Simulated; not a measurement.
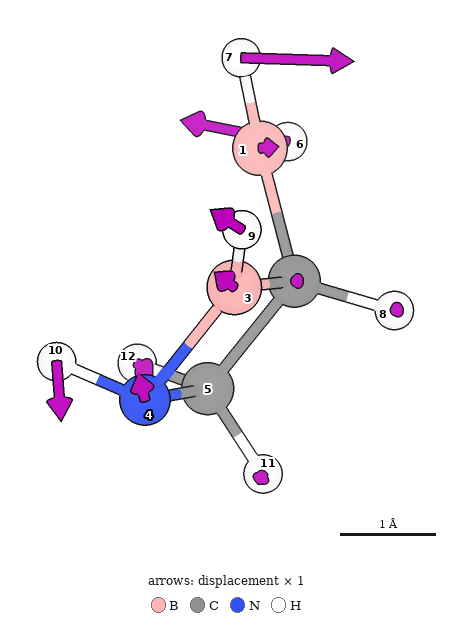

This is a relaxation of C2H7B2N (coarse preliminary run). The starting structure is drawn; purple arrows show the displacements, at their true length. The two geometries are superimposed by the best rigid fit.

Style: ball-and-stick. Shown from a free direction.

The start comes from a force field.

Theory: RKS PBE-D4/def2-SVP.

Input
```yaml
crystal:
  periodic: [false, false, false]
  atoms:
    - {symbol: B, position_ang: [-1.105400, -1.060500, 0.730900]}
    - {symbol: C, position_ang: [-0.586600, 0.324100, 0.069000]}
    - {symbol: B, position_ang: [0.702800, 0.862500, 0.810600]}
    - {symbol: N, position_ang: [1.537500, 0.599600, -0.520400]}
    - {symbol: C, position_ang: [0.255700, 0.103900, -1.166000]}
    - {symbol: H, position_ang: [-1.970500, -1.624500, 0.136200]}
    - {symbol: H, position_ang: [-0.897300, -1.281600, 1.851300]}
    - {symbol: H, position_ang: [-1.313900, 1.134500, -0.067300]}
    - {symbol: H, position_ang: [1.033600, 1.262000, 1.944000]}
    - {symbol: H, position_ang: [2.111200, -0.217300, -0.328700]}
    - {symbol: H, position_ang: [-0.052400, 0.784900, -1.961500]}
    - {symbol: H, position_ang: [0.362200, -0.942700, -1.464000]}
basis:
  gaussian: {orbitals: def2-SVP}
hamiltonian: {xc: pbe, dispersion: d4}
relax: {f_tol: 0.03, max_steps: 200}
```

Launched with:
```bash
dft run in.yaml --threads 4 --pin off --events-out ev --progress --plain --max-ram 10444MiB
```

Q: Atoms of which element are displaced furthest, and by how much?

A: Hydrogen: up to 1.36 Å, against 0.35 Å for nitrogen.

Q: What happened in the run?

A: The atom that moves furthest after the best rigid fit is H6 (1.36 Å). Largest moves by element: H 1.36 Å, N 0.35 Å, B 0.34 Å, C 0.15 Å. Near-neighbour distances that change, for instance: B3–N4 1.593 → 1.399 Å, B1–C2 1.620 → 1.522 Å, C2–B3 1.582 → 1.656 Å, B1–H7 1.161 → 1.219 Å. Bond angles that change, for instance: B3–N4–H10 105.7° → 138.0°, C5–N4–H10 107.1° → 127.1°, B1–C2–B3 111.1° → 97.4°. The energy falls by 1.798 eV in 19 accepted moves (20 points after the start). The largest force component goes from 2.6 to 0.012 eV/Å. The line search rejected the trial step at point 18 of the run, counted from 0. The run took 23 s on 4 threads of Arm Neoverse V1, with other jobs on the host.
